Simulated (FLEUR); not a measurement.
# 1 ML V on Pt(001), 1 substrate layers: parallel and opposed starts, part 4 of 4

Aim: find out whether 1 ML V on Pt(001), 1 substrate layers carries moments, and which collinear order costs least.

FLEUR MaX-R8.1; LDA (VWN); all-electron FLAPW film, Dirac cores, scalar-relativistic bands.

So far, largest spin moment in the muffin-tin sphere (μB): step 2 (order 1, typed as ferro ++) 0.315; step 3 (run 2 (antiferro q=(1/2,1/2,0) +-+-)) 0.650; step 4 (run 3 (antiferro q=(0,1/2,0) +-+-)) 1.38; step 5 (run 4 (ferri +-)) 0.315.

## Step 8: Spin–orbit coupling, moments along z

Level of this step: LDA (VWN); all-electron FLAPW film, Dirac cores, scalar-relativistic bands with spin-orbit coupling (FLEUR).

Spin–orbit coupling ties the spins to the lattice and lets orbital moments form.

A new self-consistent run of the start antiferro q=(0,1/2,0) +-+-, with the moments along z. The k list default-1 (kpts.xml, not shown) is a Γ-centred 10×5×1 mesh. The seed on Pt dies away in this run, so the pattern is judged on the other seeded atoms.

inp.xml

```
<?xml version="1.0" encoding="UTF-8" standalone="no"?>
<fleurInput fleurInputVersion="0.39">
   <comment>
      VPt
   </comment>
   <calculationSetup>
      <cutoffs Kmax="3.6" Gmax="10.8" GmaxXC="10.8" numbands="138"/>
      <scfLoop itmax="120" minDistance="0.00002" maxIterBroyd="15" imix="Anderson" alpha="0.03" precondParam="0.0" spinf="2.0" sdNocoIR="T"/>
      <coreElectrons ctail="T" frcor="F" kcrel="0" coretail_lmax="0"/>
      <xcFunctional name="vwn" relativisticCorrections="F"/>
      <magnetism jspins="2"/>
      <soc l_soc="T" theta="0.0" phi="0.0" spav="F"/>
      <expertModes spex="0" secvar="F"/>
      <geometryOptimization l_f="F" forcealpha="1.0" forcemix="BFGS" epsdisp="0.00001" epsforce="0.00001"/>
      <ldaU l_linMix="F" mixParam="0.05" spinf="1.0"/>
   </calculationSetup>
   <cell>
      <bzIntegration valenceElectrons="58.0" mode="hist" fermiSmearingEnergy="0.00183747">
         <kPointListSelection listName="default-1"/>
         <xi:include xmlns:xi="http://www.w3.org/2001/XInclude" href="kpts.xml"> </xi:include>
      </bzIntegration>
      <xi:include xmlns:xi="http://www.w3.org/2001/XInclude" href="sym.xml"> </xi:include>
      <filmLattice scale="1.0" dVac="9.28" dTilda="11.78">
         <bravaisMatrixFilm>
            <row-1>    5.2404580976381219     0.0000000000000000</row-1>
            <row-2>    0.0000000000000000    10.4809161952762437</row-2>
         </bravaisMatrixFilm>
         <vacuumEnergyParameters vacuum="1" spinUp="-.25" spinDown="-.25"/>
         <vacuumEnergyParameters vacuum="2" spinUp="-.25" spinDown="-.25"/>
      </filmLattice>
   </cell>
   <atomSpecies>
      <species name="Platinum (.600" element="Pt" atomicNumber="78">
         <mtSphere radius="2.45" gridPoints="811" logIncrement="0.016"/>
         <atomicCutoffs lmax="10" lnonsphr="8"/>
         <electronConfig flipSpins="F">
            <coreConfig>(1s1/2) (2s1/2) (2p1/2) (2p3/2) (3s1/2) (3p1/2) (3p3/2) (4s1/2) (3d3/2) (3d5/2) (4p1/2) (4p3/2) (5s1/2) (4d3/2) (4d5/2) (4f5/2) (4f7/2)</coreConfig>
            <valenceConfig>(5p1/2) (5p3/2) (6s1/2) (5d3/2) (5d5/2)</valenceConfig>
            <stateOccupation state="(6s1/2)" spinUp="0.5" spinDown="0.5"/>
            <stateOccupation state="(5d3/2)" spinUp="1.8" spinDown="1.8"/>
            <stateOccupation state="(5d5/2)" spinUp="3.0" spinDown="2.4"/>
         </electronConfig>
         <energyParameters s="6" p="6" d="5" f="5"/>
         <lo type="SCLO" l="1" n="5" eDeriv="0"/>
      </species>
      <species name="Platinum (-.600" element="Pt" atomicNumber="78">
         <mtSphere radius="2.45" gridPoints="811" logIncrement="0.016"/>
         <atomicCutoffs lmax="10" lnonsphr="8"/>
         <electronConfig flipSpins="F">
            <coreConfig>(1s1/2) (2s1/2) (2p1/2) (2p3/2) (3s1/2) (3p1/2) (3p3/2) (4s1/2) (3d3/2) (3d5/2) (4p1/2) (4p3/2) (5s1/2) (4d3/2) (4d5/2) (4f5/2) (4f7/2)</coreConfig>
            <valenceConfig>(5p1/2) (5p3/2) (6s1/2) (5d3/2) (5d5/2)</valenceConfig>
            <stateOccupation state="(6s1/2)" spinUp="0.5" spinDown="0.5"/>
            <stateOccupation state="(5d3/2)" spinUp="1.8" spinDown="1.8"/>
            <stateOccupation state="(5d5/2)" spinUp="2.4" spinDown="3.0"/>
         </electronConfig>
         <energyParameters s="6" p="6" d="5" f="5"/>
         <lo type="SCLO" l="1" n="5" eDeriv="0"/>
      </species>
      <species name="Vanadium (1.501" element="V" atomicNumber="23">
         <mtSphere radius="2.45" gridPoints="811" logIncrement="0.015"/>
         <atomicCutoffs lmax="10" lnonsphr="8"/>
         <electronConfig flipSpins="F">
            <coreConfig>(1s1/2) (2s1/2) (2p1/2) (2p3/2)</coreConfig>
            <valenceConfig>(3s1/2) (3p1/2) (3p3/2) (4s1/2) (3d3/2) (3d5/2)</valenceConfig>
            <stateOccupation state="(3d3/2)" spinUp="0.6" spinDown="0.6"/>
            <stateOccupation state="(3d5/2)" spinUp="1.6505" spinDown="0.1495"/>
         </electronConfig>
         <energyParameters s="4" p="4" d="3" f="4"/>
         <lo type="SCLO" l="0" n="3" eDeriv="0"/>
         <lo type="SCLO" l="1" n="3" eDeriv="0"/>
      </species>
      <species name="Vanadium (-1.501" element="V" atomicNumber="23">
         <mtSphere radius="2.45" gridPoints="811" logIncrement="0.015"/>
         <atomicCutoffs lmax="10" lnonsphr="8"/>
         <electronConfig flipSpins="F">
            <coreConfig>(1s1/2) (2s1/2) (2p1/2) (2p3/2)</coreConfig>
            <valenceConfig>(3s1/2) (3p1/2) (3p3/2) (4s1/2) (3d3/2) (3d5/2)</valenceConfig>
            <stateOccupation state="(3d3/2)" spinUp="0.6" spinDown="0.6"/>
            <stateOccupation state="(3d5/2)" spinUp="0.1495" spinDown="1.6505"/>
         </electronConfig>
         <energyParameters s="4" p="4" d="3" f="4"/>
         <lo type="SCLO" l="0" n="3" eDeriv="0"/>
         <lo type="SCLO" l="1" n="3" eDeriv="0"/>
      </species>
   </atomSpecies>
   <atomGroups>
      <atomGroup species="Platinum (.600">
         <filmPos label="                   1">.0000000000 .0000000000 -1.7900075032</filmPos>
         <force calculate="T" relaxXYZ="TTT"/>
      </atomGroup>
      <atomGroup species="Platinum (-.600">
         <filmPos label="                   2">.0000000000 1.000/2.000 -1.7900075032</filmPos>
         <force calculate="T" relaxXYZ="TTT"/>
      </atomGroup>
      <atomGroup species="Vanadium (1.501">
         <filmPos label="                   3">1.000/2.000 1.000/4.000 1.7900075032</filmPos>
         <force calculate="T" relaxXYZ="TTT"/>
      </atomGroup>
      <atomGroup species="Vanadium (-1.501">
         <filmPos label="                   4">1.000/2.000 -1.000/4.000 1.7900075032</filmPos>
         <force calculate="T" relaxXYZ="TTT"/>
      </atomGroup>
   </atomGroups>
   <output dos="F" band="F" slice="F">
      <bandDOS minEnergy="-.5*Htr" maxEnergy="0.5*Htr" sigma="0.015" storeEVData="T"/>
      <plotting iplot="0" polar="F">
         <plot TwoD="T" vec1="  1.0  0.0  0.0" vec2="  0.0  1.0  0.0" vec3="  0.0  0.0  1.0" zero="  0.0  0.0 -0.5" file="plot"/>
      </plotting>
      <moessbauerParams electricFieldGradient="F" isomerShift="F" coreHyperfine="F" valenceHyperfine="F"/>
   </output>
</fleurInput>
```

crystal.txt

```
VPt
&input film=T cartesian=F /
2.77313100000  0.00000000000  0.00000000000
0.00000000000  5.54626200000  0.00000000000
0.00000000000  0.00000000000  1.00000000000
1.8897261246
1.0 1.0 1.0

4
78 0.00000000000  0.00000000000  -1.79000750318 : 0.600
78 0.00000000000  0.50000000000  -1.79000750318 : -0.600
23 0.50000000000  0.25000000000  1.79000750318 : 1.501
23 0.50000000000  0.75000000000  1.79000750318 : -1.501

&soc 0.0000000 0.0000000 /
&kpt div1=10 div2=5 div3=1 gamma=T /
```

The run is started by

```sh
> OMP_NUM_THREADS=1 inpgen -f crystal.txt > inpgen.log  # inp.xml is then edited as shown
> OMP_NUM_THREADS=1 mpirun -n 4 fleur_MPI > fleur.log
```

What it wrote:

```text
[banner, memory and clock lines left out]
Welcome to FLEUR        (www.flapw.de)
      MaX-Release 8.1          (www.max-centre.eu)

 ========== k-point set info ==========
 Selected k-point list: default-1
 k-point list type: mesh
 0 x 0 x 0
 Number of k points: 52

 [... set-up left out ...]
 Iteration:     1   Distance:      38.43209755 me/bohr^3
 Iteration:     2   Distance:      14.40567838 me/bohr^3
 Iteration:     3   Distance:      13.54795828 me/bohr^3
 Iteration:     4   Distance:       7.28502225 me/bohr^3
 Iteration:     5   Distance:       6.68445177 me/bohr^3
 Iteration:     6   Distance:       4.48767839 me/bohr^3
 Iteration:     7   Distance:       4.10421733 me/bohr^3
 Iteration:     8   Distance:       3.58011294 me/bohr^3
 Iteration:     9   Distance:       1.37607153 me/bohr^3
 Iteration:    10   Distance:       2.15298333 me/bohr^3
[... 27 iterations left out ...]
 Iteration:    38   Distance:       0.00096333 me/bohr^3
 Iteration:    39   Distance:       0.00090153 me/bohr^3
 Iteration:    40   Distance:       0.00047404 me/bohr^3
 Iteration:    41   Distance:       0.00015095 me/bohr^3
 Iteration:    42   Distance:       0.00012090 me/bohr^3
 Iteration:    43   Distance:       0.00004468 me/bohr^3
 Iteration:    44   Distance:       0.00004347 me/bohr^3
 Iteration:    45   Distance:       0.00004156 me/bohr^3
 Iteration:    46   Distance:       0.00002740 me/bohr^3
 Iteration:    47   Distance:       0.00001232 me/bohr^3

 ********************************************************************
 Run finished successfully
 Stop message:
   all done
 ********************************************************************

--- out.xml (last complete iteration) ---
<iteration numberForCurrentRun="   47" overallNumber="   47">
         [... left out ...]
         <bandgap value="0.0000000091" units="eV"/>
         <sumValenceSingleParticleEnergies value="-62.2664640534" units="Htr"/>
         <FermiEnergy value="-0.1763201666" units="Htr"/>
         [... left out ...]
         <magneticMomentsInMTSpheres units="muBohr">
            <globalMagMoment atomType="1" vec="0.00000   0.00000   0.00000"/>
            <globalMagMoment atomType="2" vec="0.00000   0.00000   0.00000"/>
            <globalMagMoment atomType="3" vec="0.00000   0.00000   1.38039"/>
            <globalMagMoment atomType="4" vec="0.00000   0.00000  -1.38039"/>
         </magneticMomentsInMTSpheres>
         <orbitalMomentsInMTSpheres units="muBohr">
            <globalMagMoment atomType="1" vec="0.00000   0.00823   0.00000"/>
            <globalMagMoment atomType="2" vec="0.00000  -0.00823   0.00000"/>
            <globalMagMoment atomType="3" vec="0.00000   0.00000  -0.01496"/>
            <globalMagMoment atomType="4" vec="0.00000   0.00000   0.01496"/>
         </orbitalMomentsInMTSpheres>
         [... left out ...]
         <totalEnergy value="   -38767.7351870758" units="Htr">
            <sumOfEigenvalues value="   -23860.3504053587">
               <coreElectrons value="-23798.0839413053"/>
               <valenceElectrons value="-62.2664640534"/>
            </sumOfEigenvalues>
         [... left out ...]
            <freeEnergy value="-38767.7372253727"/>
            <extrapolationTo0K value="-38767.7362062242"/>
         </totalEnergy>
         <densityConvergence units="me/bohr^3">
            <chargeDensity spin="1" distance="0.0000079992"/>
            <chargeDensity spin="2" distance="0.0000089922"/>
            <overallChargeDensity distance="0.0000117401"/>
            <spinDensity distance="0.0000123233"/>
         </densityConvergence>
      </iteration>
```

Run time: 9.5 min. Hardware: 4 MPI ranks of Intel Xeon 6975P-C (Granite Rapids), shared host; peak memory 1.7 GiB.

Spin moment in the muffin-tin sphere by atom:

```tsv
atom	spin moment in the muffin-tin sphere (μB)
Pt1	0.00
Pt2	0.00
V3	1.38
V4	-1.38
```

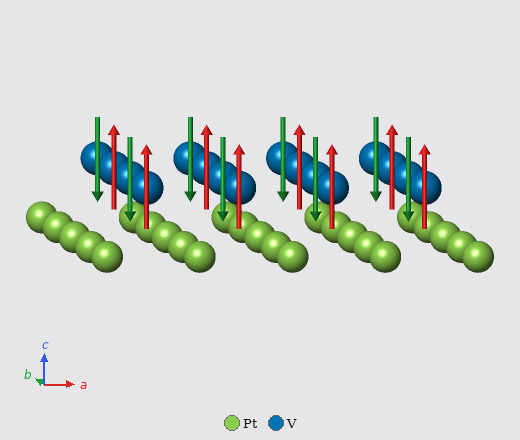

Spin moment in the muffin-tin sphere as arrows, the longest 1.38 μB. Up and down stand for the sign. Arrows give size and sign along the axis of quantisation, drawn up and down the page. The two directions have two colours. 4×2×1 cells are drawn. Some periodic images of atoms are drawn too.

Numbers from this step:

- free energy: -1054923.8715 eV
- program's band gap on this mesh (in a metal only a level spacing): 9.10e-9 eV
- magnetization: 0 μB
- final state: antiferromagnetic
- orbital moment along the spin: -0.01496 μB

Orbital moment in the sphere, along the spin axis by atom:

```tsv
atom	orbital moment in the sphere, along the spin axis (μB)
Pt1	0.0000
Pt2	0.0000
V3	-0.0150
V4	0.0150
```

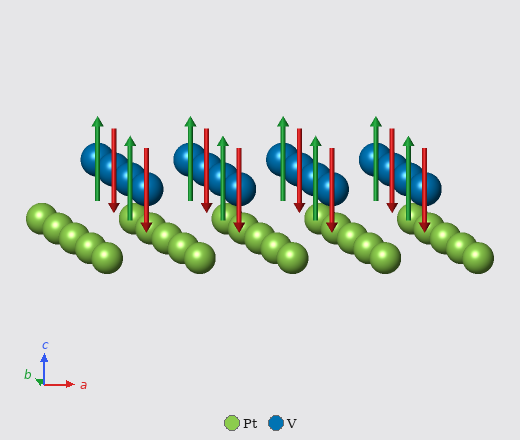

Orbital moment in the sphere, along the spin axis as arrows, the longest 0.0150 μB. Up and down stand for the sign. Arrows give size and sign along the axis of quantisation, drawn up and down the page. The two directions have two colours. 4×2×1 cells are drawn. Some periodic images of atoms are drawn too.

## Step 9: Outcome

```yaml
lowest_state_found: antiferromagnetic (typed antiferro q=(0,1/2,0) +-+-)
largest_site_spin_moment: 1.38 μB
next_finished_state: ferromagnetic, 11.6 meV a seeded atom higher
energy_gained_by_spin_polarisation: 12.5 meV a seeded atom
orbital_moment_on_the_atom_of_largest_spin_along_its_spin_spin_orbit_run: -0.0150 μB
```

The lowest state found is antiferromagnetic, reached from the start antiferro q=(0,1/2,0) +-+-, with moments up to 1.38 μB. The next finished state costs 12 meV a seeded atom. Spin polarisation gains little, as in a weak itinerant magnet. On the atom of largest spin the orbital moment is almost quenched. Only 5 starts were tried; other patterns of signs, canted and longer-period orders were not. With one substrate layer the cell is a free-standing, unrelaxed film and no surface.

[Logs and program files are shortened in this print: banners, set-up blocks, solver, clock and traceback lines can be left out without a mark of their own.]

[Logs are printed without paths, hosts, clocks, repeated set-up lines and the standing remarks that a program may print on its own settings, such as how far it seeks lower states.]

[Hosts, paths, dates, database ids (printed as entryN), source tags and the programs' standing remarks are cut or masked in the printed files.]

[Where a cell is said to come from a database of computed structures, the database is the Materials Project.]
